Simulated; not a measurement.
# Nudged elastic band, with input and output: C2H11NOSi2

- system: C2H11NOSi2
- method: RKS B3LYP-D4/6-31G

One setting was made poor on purpose. It belongs to a series of runs on one base structure; here: band between the two ends. Figures and captions count atoms from 1; the log counts them from 0 in places.

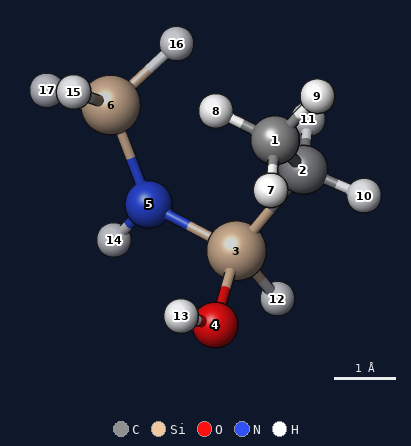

Fig. 1: The input geometry (ball-and-stick view, seen at a tilt; atoms are numbered from 1 in the order of the input).

### Input file
```yaml
crystal:
  periodic: [false, false, false]
  atoms:
    - { symbol: C, position_ang: [1.691161, -0.759891, -0.618034] }
    - { symbol: C, position_ang: [0.938026, 0.514242, -1.050471] }
    - { symbol: Si, position_ang: [-0.962175, 0.357042, -0.99215] }
    - { symbol: O, position_ang: [-1.46783, -1.119285, -1.748968] }
    - { symbol: "N", position_ang: [-1.498193, 0.488694, 0.694069] }
    - { symbol: Si, position_ang: [-0.547075, 0.423521, 2.202455] }
    - { symbol: H, position_ang: [1.398146, -1.616158, -1.236907] }
    - { symbol: H, position_ang: [1.493387, -1.021469, 0.428217] }
    - { symbol: H, position_ang: [2.774825, -0.632919, -0.722425] }
    - { symbol: H, position_ang: [1.207737, 0.76647, -2.08412] }
    - { symbol: H, position_ang: [1.238723, 1.370401, -0.432846] }
    - { symbol: H, position_ang: [-1.67024, 1.373743, -1.831293] }
    - { symbol: H, position_ang: [-1.294171, -1.995945, -1.36914] }
    - { symbol: H, position_ang: [-2.498101, 0.601302, 0.827344] }
    - { symbol: H, position_ang: [-0.075793, -0.963157, 2.560043] }
    - { symbol: H, position_ang: [0.677098, 1.289154, 2.100505] }
    - { symbol: H, position_ang: [-1.424626, 0.923653, 3.314019] }
basis:
  gaussian: { orbitals: "6-31G" }
hamiltonian:
  xc: b3lyp
  dispersion: d4
neb:
  order_check: false
  images: 1
  f_tol: 0.05
  max_iterations: 37
  climbing: true
  final_atoms:
    - { symbol: C, position_ang: [1.61847504, -0.92892882, -0.58118903] }
    - { symbol: C, position_ang: [0.98481802, 0.39289947, -1.05978064] }
    - { symbol: Si, position_ang: [-0.92203462, 0.40600784, -1.01121054] }
    - { symbol: O, position_ang: [-1.55159986, -1.0472427, -1.71887795] }
    - { symbol: "N", position_ang: [-1.45121281, 0.64374242, 0.66547696] }
    - { symbol: Si, position_ang: [-0.51724962, 0.54792471, 2.18262484] }
    - { symbol: H, position_ang: [1.25598038, -1.77434995, -1.17772689] }
    - { symbol: H, position_ang: [1.38908832, -1.13977261, 0.47014135] }
    - { symbol: H, position_ang: [2.7099773, -0.90144829, -0.67690048] }
    - { symbol: H, position_ang: [1.28204246, 0.58728201, -2.09839035] }
    - { symbol: H, position_ang: [1.35700566, 1.23793464, -0.46627815] }
    - { symbol: H, position_ang: [-1.53561895, 1.44958482, -1.89073585] }
    - { symbol: H, position_ang: [-1.45462376, -1.92038697, -1.30512223] }
    - { symbol: H, position_ang: [-2.43788062, 0.84850607, 0.78669715] }
    - { symbol: H, position_ang: [0.78214492, 1.29148586, 2.05803348] }
    - { symbol: H, position_ang: [-1.34982555, 1.16798399, 3.267679] }
    - { symbol: H, position_ang: [-0.17858731, -0.8618245, 2.59585734] }
  initial_path:
    images:
      - { positions_ang: [[1.691161, -0.759891, -0.618034], [0.938026, 0.514242, -1.050471], [-0.962175, 0.357042, -0.99215], [-1.46783, -1.119285, -1.748968], [-1.498193, 0.488694, 0.694069], [-0.547075, 0.423521, 2.202455], [1.398146, -1.616158, -1.236907], [1.493387, -1.021469, 0.428217], [2.774825, -0.632919, -0.722425], [1.207737, 0.76647, -2.08412], [1.238723, 1.370401, -0.432846], [-1.67024, 1.373743, -1.831293], [-1.294171, -1.995945, -1.36914], [-2.498101, 0.601302, 0.827344], [-0.075793, -0.963157, 2.560043], [0.677098, 1.289154, 2.100505], [-1.424626, 0.923653, 3.314019]] }
      - { positions_ang: [[1.80919311, -1.1087427, -0.77902587], [1.07105253, 0.2771377, -0.98089514], [-0.79729207, 0.31822442, -0.68550439], [-1.51128152, -0.70540834, -1.66428019], [-1.22120696, -0.26449729, 0.82811826], [-0.85352377, 0.8735674, 2.06313384], [1.35965985, -1.82301899, -1.45567153], [1.69397147, -1.4095784, 0.2299636], [2.82702735, -0.96619103, -0.97433545], [1.25526134, 0.61732448, -1.98519913], [1.55803124, 1.01400789, -0.31189634], [-1.30455042, 1.68148303, -0.86257745], [-1.45893972, -1.64051609, -1.50900133], [-2.25848464, -0.37195015, 0.85477968], [-0.17912887, 2.04169669, 1.45844194], [-2.0833761, 1.24762942, 2.8184652], [0.07448618, 0.21822996, 2.99578231]] }
      - { positions_ang: [[1.61847504, -0.92892882, -0.58118903], [0.98481802, 0.39289947, -1.05978064], [-0.92203462, 0.40600784, -1.01121054], [-1.55159986, -1.0472427, -1.71887795], [-1.45121281, 0.64374242, 0.66547696], [-0.51724962, 0.54792471, 2.18262484], [1.25598038, -1.77434995, -1.17772689], [1.38908832, -1.13977261, 0.47014135], [2.7099773, -0.90144829, -0.67690048], [1.28204246, 0.58728201, -2.09839035], [1.35700566, 1.23793464, -0.46627815], [-1.53561895, 1.44958482, -1.89073585], [-1.45462376, -1.92038697, -1.30512223], [-2.43788062, 0.84850607, 0.78669715], [0.78214492, 1.29148586, 2.05803348], [-1.34982555, 1.16798399, 3.267679], [-0.17858731, -0.8618245, 2.59585734]] }
```

Hardware: 1 thread of Arm Neoverse V2, 24 GiB of memory available, shared host.

Run as:
```bash
dft run input.yaml --threads 1 --pin off --max-ram 2048MiB --backend cpu --events-out ev --progress --plain --runs-dir out
```

### The program's output
```
Engine: dft, aarch64-unknown-linux-gnu
Functional definition: B3LYP
  parameter a0 = 0.2
  parameter ax = 0.72
  parameter ac = 0.81
  exchange = (1 - a0 - ax)*slater_x + ax*b88_x + a0*exact_x
  correlation = (1 - ac)*vwn_rpa_c + ac*lyp_c
1176 factors; integrals over basis functions are off by at most 1.7e-4 eV
mean field evaluation 1: about -21530.3040 eV, gradient 8.3e1 eV
mean field evaluation 2: about -21509.0734 eV, gradient 1.3e2 eV
mean field evaluation 4: about -21544.4065 eV, gradient 6.4e0 eV
mean field evaluation 8: about -21544.5508 eV, gradient 2.2e-1 eV
mean field evaluation 16: about -21544.5509 eV, gradient 2.7e-5 eV
mean field -21544.55092981 eV, -791.7476432494 hartree, gradient 2.7e-5 eV, S^2 0.000000; 0 other end points of the search recorded, 0 dependent functions left out
the calculation of the forces begins
reference -21544.55122062 eV, -791.7476539364 hartree; 33, 33 occupied and 51, 51 virtual orbitals, 1176 factors
1176 factors; integrals over basis functions are off by at most 1.7e-4 eV
mean field evaluation 32: about -21544.5509 eV, gradient 2.5e-5 eV
mean field -21544.55085091 eV, -791.7476403499 hartree, gradient 2.7e-5 eV, S^2 0.000000; 0 other end points of the search recorded, 0 dependent functions left out
the calculation of the forces begins
reference -21544.55114126 eV, -791.7476510200 hartree; 33, 33 occupied and 51, 51 virtual orbitals, 1176 factors
NEB end point (image 0): max|allowed force component| = 1.075e-2 eV/Å (the criterion of neb.relax_end_points is 1.000e-2)
NEB end point (image 2): max|allowed force component| = 4.660e-3 eV/Å (the criterion of neb.relax_end_points is 1.000e-2)
1176 factors; integrals over basis functions are off by at most 1.8e-4 eV
mean field -21542.89092798 eV, -791.6866393072 hartree, gradient 3.7e-5 eV, S^2 0.000000; 0 other end points of the search recorded, 0 dependent functions left out
the calculation of the forces begins
reference -21542.89120606 eV, -791.6866495268 hartree; 33, 33 occupied and 51, 51 virtual orbitals, 1176 factors
NEB iter   1: max|band force component| = 5.810e0 eV/Å  barrier→ = 1.6538 eV  barrier← = 1.6538 eV  Δτ_max = 0.2000 Å  (78 SCF iters)
these checks for a lower state are left out or cut short: starts, cluster_reference, orbital_swaps, neighbouring_geometries, increment
1176 factors; integrals over basis functions are off by at most 1.8e-4 eV
mean field -21543.26895327 eV, -791.7005314803 hartree, gradient 1.5e-5 eV, S^2 0.000000; 0 other end points of the search recorded, 0 dependent functions left out
the calculation of the forces begins
reference -21543.26923264 eV, -791.7005417471 hartree; 33, 33 occupied and 51, 51 virtual orbitals, 1176 factors
NEB iter   2: max|band force component| = 5.907e0 eV/Å  barrier→ = 1.2783 eV  barrier← = 1.2783 eV  Δτ_max = 0.2000 Å  (28 SCF iters)
[... from here on the SCF iterations and repeated set-up lines of each step are left out, up to the last step ...]
NEB iter   3: max|band force component| = 5.040e0 eV/Å  barrier→ = 1.7624 eV  barrier← = 1.7624 eV  Δτ_max = 0.2000 Å  (28 SCF iters)
NEB iter   4: max|band force component| = 4.310e0 eV/Å  barrier→ = 2.4623 eV  barrier← = 2.4623 eV  Δτ_max = 0.1984 Å  (28 SCF iters)
NEB iter   5: max|band force component| = 3.867e0 eV/Å  barrier→ = 2.6132 eV  barrier← = 2.6133 eV  Δτ_max = 0.1966 Å  (29 SCF iters)
NEB iter   6: max|band force component| = 3.340e0 eV/Å  barrier→ = 2.7701 eV  barrier← = 2.7702 eV  Δτ_max = 0.1942 Å  (28 SCF iters)
NEB iter   7: max|band force component| = 2.927e0 eV/Å  barrier→ = 2.8677 eV  barrier← = 2.8678 eV  Δτ_max = 0.1954 Å  (28 SCF iters)
NEB iter   8: max|band force component| = 2.342e0 eV/Å  barrier→ = 2.5540 eV  barrier← = 2.5540 eV  Δτ_max = 0.1852 Å  (29 SCF iters)
NEB iter   9: max|band force component| = 1.927e0 eV/Å  barrier→ = 2.0044 eV  barrier← = 2.0045 eV  Δτ_max = 0.1977 Å  (29 SCF iters)
NEB iter  10: max|band force component| = 1.569e0 eV/Å  barrier→ = 1.5401 eV  barrier← = 1.5401 eV  Δτ_max = 0.1953 Å  (29 SCF iters)
NEB iter  11: max|band force component| = 1.239e0 eV/Å  barrier→ = 1.0786 eV  barrier← = 1.0786 eV  Δτ_max = 0.1971 Å  (28 SCF iters)
NEB iter  12: max|band force component| = 9.999e-1 eV/Å  barrier→ = 0.7279 eV  barrier← = 0.7280 eV  Δτ_max = 0.1947 Å  (29 SCF iters)
NEB iter  13: max|band force component| = 4.714e-1 eV/Å  barrier→ = 0.4601 eV  barrier← = 0.4601 eV  CI = image 1  Δτ_max = 0.1961 Å  (28 SCF iters)
NEB iter  14: max|band force component| = 3.263e-1 eV/Å  barrier→ = 0.3035 eV  barrier← = 0.3035 eV  CI = image 1  Δτ_max = 0.1965 Å  (28 SCF iters)
NEB iter  15: max|band force component| = 1.660e-1 eV/Å  barrier→ = 0.2015 eV  barrier← = 0.2015 eV  CI = image 1  Δτ_max = 0.1790 Å  (28 SCF iters)
NEB iter  16: max|band force component| = 1.584e-1 eV/Å  barrier→ = 0.1518 eV  barrier← = 0.1518 eV  CI = image 1  Δτ_max = 0.1265 Å  (28 SCF iters)
NEB iter  17: max|band force component| = 1.310e-1 eV/Å  barrier→ = 0.1365 eV  barrier← = 0.1365 eV  CI = image 1  Δτ_max = 0.1981 Å  (28 SCF iters)
NEB iter  18: max|band force component| = 1.437e-1 eV/Å  barrier→ = 0.1199 eV  barrier← = 0.1199 eV  CI = image 1  Δτ_max = 0.0996 Å  (28 SCF iters)
NEB iter  19: max|band force component| = 1.391e-1 eV/Å  barrier→ = 0.1062 eV  barrier← = 0.1062 eV  CI = image 1  Δτ_max = 0.0995 Å  (29 SCF iters)
NEB iter  20: max|band force component| = 1.293e-1 eV/Å  barrier→ = 0.0945 eV  barrier← = 0.0945 eV  CI = image 1  Δτ_max = 0.1981 Å  (29 SCF iters)
NEB iter  21: max|band force component| = 1.119e-1 eV/Å  barrier→ = 0.0705 eV  barrier← = 0.0705 eV  CI = image 1  Δτ_max = 0.2000 Å  (28 SCF iters)
NEB iter  22: max|band force component| = 2.204e-1 eV/Å  barrier→ = 0.0607 eV  barrier← = 0.0608 eV  CI = image 1  Δτ_max = 0.0996 Å  (28 SCF iters)
NEB iter  23: max|band force component| = 1.997e-1 eV/Å  barrier→ = 0.0493 eV  barrier← = 0.0493 eV  CI = image 1  Δτ_max = 0.1982 Å  (28 SCF iters)
NEB iter  24: max|band force component| = 1.598e-1 eV/Å  barrier→ = 0.0395 eV  barrier← = 0.0396 eV  CI = image 1  Δτ_max = 0.0971 Å  (28 SCF iters)
NEB iter  25: max|band force component| = 1.023e-1 eV/Å  barrier→ = 0.0382 eV  barrier← = 0.0382 eV  CI = image 1  Δτ_max = 0.0756 Å  (29 SCF iters)
NEB iter  26: max|band force component| = 5.149e-2 eV/Å  barrier→ = 0.0351 eV  barrier← = 0.0351 eV  CI = image 1  Δτ_max = 0.0898 Å  (30 SCF iters)
these checks for a lower state are left out or cut short: starts, cluster_reference, orbital_swaps, neighbouring_geometries, increment
1176 factors; integrals over basis functions are off by at most 1.7e-4 eV
mean field -21544.52233543 eV, -791.7465924252 hartree, gradient 2.1e-5 eV, S^2 0.000000; 0 other end points of the search recorded, 0 dependent functions left out
the calculation of the forces begins
reference -21544.52262726 eV, -791.7466031498 hartree; 33, 33 occupied and 51, 51 virtual orbitals, 1176 factors
1176 factors; integrals over basis functions are off by at most 1.7e-4 eV
mean field -21544.52233543 eV, -791.7465924252 hartree, gradient 2.1e-5 eV, S^2 0.000000; 1 other end points of the search recorded, 0 dependent functions left out
the calculation of the forces begins
reference -21544.52262726 eV, -791.7466031498 hartree; 33, 33 occupied and 51, 51 virtual orbitals, 1176 factors
NEB iter  27: max|band force component| = 4.296e-2 eV/Å  barrier→ = 0.0352 eV  barrier← = 0.0353 eV  CI = image 1  Δτ_max = 0.0000 Å  (57 SCF iters)
```

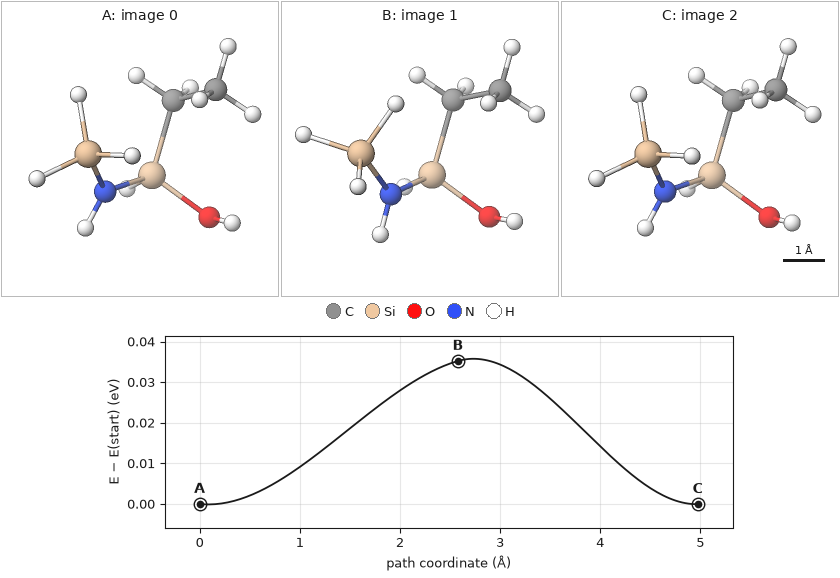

Fig. 2: Images of the last band (counted from 0; ball-and-stick, seen at a tilt) above the energy along the path; the line is a cubic interpolation that uses the forces. The highest image is number 1, 0.035 eV above the start and 0.035 eV above the end (the climbing image); start and end have the same energy. The path is 4.97 Å long. The band converged in 27 iterations.

```
Total energy: -21545.18880528 eV, -791.7710847406 hartree
Atom 0 at     1.701569    -0.797627    -0.745231 Å, force    -0.000060    -0.006377    -0.013402 eV/Å
Atom 1 at     0.894540     0.473522    -1.073182 Å, force     0.011415     0.022046    -0.004218 eV/Å
Atom 2 at    -0.991467     0.235610    -0.925056 Å, force    -0.035923    -0.016686    -0.005763 eV/Å
Atom 3 at    -1.482388    -1.256947    -1.659876 Å, force     0.013098    -0.003095     0.023861 eV/Å
Atom 4 at    -1.468114     0.271935     0.785976 Å, force     0.030816     0.021446    -0.008710 eV/Å
Atom 5 at    -0.528348     0.707784     2.238048 Å, force    -0.019404    -0.023946     0.043166 eV/Å
Atom 6 at     1.411320    -1.623510    -1.405485 Å, force    -0.000383    -0.000354    -0.000446 eV/Å
Atom 7 at     1.543461    -1.121504     0.289326 Å, force     0.000884    -0.001474     0.008611 eV/Å
Atom 8 at     2.776274    -0.630008    -0.879281 Å, force     0.004898    -0.001660     0.000789 eV/Å
Atom 9 at     1.096297     0.783316    -2.107017 Å, force     0.000334     0.004739     0.004754 eV/Å
Atom 10 at     1.211314     1.309109    -0.435546 Å, force     0.000703    -0.002021     0.003694 eV/Å
Atom 11 at    -1.761601     1.225320    -1.745946 Å, force    -0.004770    -0.004353     0.002358 eV/Å
Atom 12 at    -1.220004    -2.118346    -1.294418 Å, force    -0.007073     0.002619    -0.009454 eV/Å
Atom 13 at    -2.450353     0.079853     0.959974 Å, force    -0.019299    -0.000486    -0.015879 eV/Å
Atom 14 at     0.918264     0.396461     2.008146 Å, force     0.007441     0.021647     0.001698 eV/Å
Atom 15 at    -0.643060     2.161608     2.623631 Å, force     0.028565     0.004807    -0.031085 eV/Å
Atom 16 at    -1.026806    -0.097176     3.406235 Å, force    -0.011244    -0.016852     0.000025 eV/Å
Dipole moment:     0.226629    -0.050240     0.329338 e Å
this run last wrote the band of iteration 27 to [file]
```

### The last band as extended XYZ (Å, eV, eV/Å)
```
17
Properties=species:S:1:pos:R:3:forces:R:3 image=0 energy=-21545.22374
C     1.6912   -0.7599   -0.6180    0.0005  -0.0007  -0.0012
C     0.9380    0.5142   -1.0505   -0.0007  -0.0004  -0.0001
Si   -0.9622    0.3570   -0.9921    0.0005   0.0030   0.0042
O    -1.4678   -1.1193   -1.7490   -0.0047  -0.0108  -0.0062
N    -1.4982    0.4887    0.6941    0.0030  -0.0003   0.0081
Si   -0.5471    0.4235    2.2025    0.0023   0.0082  -0.0016
H     1.3981   -1.6162   -1.2369   -0.0007  -0.0001  -0.0021
H     1.4934   -1.0215    0.4282   -0.0014  -0.0003   0.0034
H     2.7748   -0.6329   -0.7224    0.0000   0.0013  -0.0002
H     1.2077    0.7665   -2.0841    0.0006   0.0016  -0.0023
H     1.2387    1.3704   -0.4328    0.0008  -0.0003   0.0019
H    -1.6702    1.3737   -1.8313    0.0003  -0.0008   0.0001
H    -1.2942   -1.9959   -1.3691    0.0023   0.0077   0.0023
H    -2.4981    0.6013    0.8273    0.0032  -0.0008  -0.0024
H    -0.0758   -0.9632    2.5600   -0.0024   0.0015   0.0006
H     0.6771    1.2892    2.1005   -0.0053  -0.0055  -0.0006
H    -1.4246    0.9237    3.3140    0.0016  -0.0032  -0.0040
17
Properties=species:S:1:pos:R:3:forces:R:3 image=1 energy=-21545.18851
C     1.7016   -0.7976   -0.7452   -0.0001  -0.0064  -0.0134
C     0.8945    0.4735   -1.0732    0.0114   0.0220  -0.0042
Si   -0.9915    0.2356   -0.9251   -0.0359  -0.0167  -0.0058
O    -1.4824   -1.2569   -1.6599    0.0131  -0.0031   0.0239
N    -1.4681    0.2719    0.7860    0.0308   0.0214  -0.0087
Si   -0.5283    0.7078    2.2380   -0.0194  -0.0239   0.0432
H     1.4113   -1.6235   -1.4055   -0.0004  -0.0004  -0.0004
H     1.5435   -1.1215    0.2893    0.0009  -0.0015   0.0086
H     2.7763   -0.6300   -0.8793    0.0049  -0.0017   0.0008
H     1.0963    0.7833   -2.1070    0.0003   0.0047   0.0048
H     1.2113    1.3091   -0.4355    0.0007  -0.0020   0.0037
H    -1.7616    1.2253   -1.7459   -0.0048  -0.0044   0.0024
H    -1.2200   -2.1183   -1.2944   -0.0071   0.0026  -0.0095
H    -2.4504    0.0799    0.9600   -0.0193  -0.0005  -0.0159
H     0.9183    0.3965    2.0081    0.0074   0.0216   0.0017
H    -0.6431    2.1616    2.6236    0.0286   0.0048  -0.0311
H    -1.0268   -0.0972    3.4062   -0.0112  -0.0169   0.0000
17
Properties=species:S:1:pos:R:3:forces:R:3 image=2 energy=-21545.22379
C     1.6185   -0.9289   -0.5812   -0.0008   0.0004  -0.0003
C     0.9848    0.3929   -1.0598    0.0017   0.0010  -0.0006
Si   -0.9220    0.4060   -1.0112    0.0014  -0.0011   0.0021
O    -1.5516   -1.0472   -1.7189   -0.0035  -0.0047  -0.0026
N    -1.4512    0.6437    0.6655    0.0000   0.0021   0.0016
Si   -0.5172    0.5479    2.1826    0.0005  -0.0002   0.0006
H     1.2560   -1.7744   -1.1777   -0.0006  -0.0010  -0.0012
H     1.3891   -1.1398    0.4701   -0.0004  -0.0002   0.0020
H     2.7100   -0.9014   -0.6769    0.0005   0.0014  -0.0006
H     1.2820    0.5873   -2.0984    0.0001   0.0006  -0.0009
H     1.3570    1.2379   -0.4663    0.0011   0.0002   0.0010
H    -1.5356    1.4496   -1.8907    0.0014   0.0000   0.0005
H    -1.4546   -1.9204   -1.3051    0.0006   0.0014  -0.0001
H    -2.4379    0.8485    0.7867   -0.0005  -0.0004   0.0004
H     0.7821    1.2915    2.0580   -0.0005  -0.0002  -0.0009
H    -1.3498    1.1680    3.2677   -0.0002   0.0001  -0.0004
H    -0.1786   -0.8618    2.5959   -0.0008   0.0003  -0.0005
```

### Key numbers

| quantity | value |
| --- | --- |
| outcome | converged |
| highest image above the start | 0.035 eV |
| highest image above the end | 0.035 eV |
| wall time | 3.4 min |
| peak memory | 0.23 GiB |

### Remarks

A deliberately poor setting: few images. Whether the highest image is a saddle point, and of what order, was not checked.
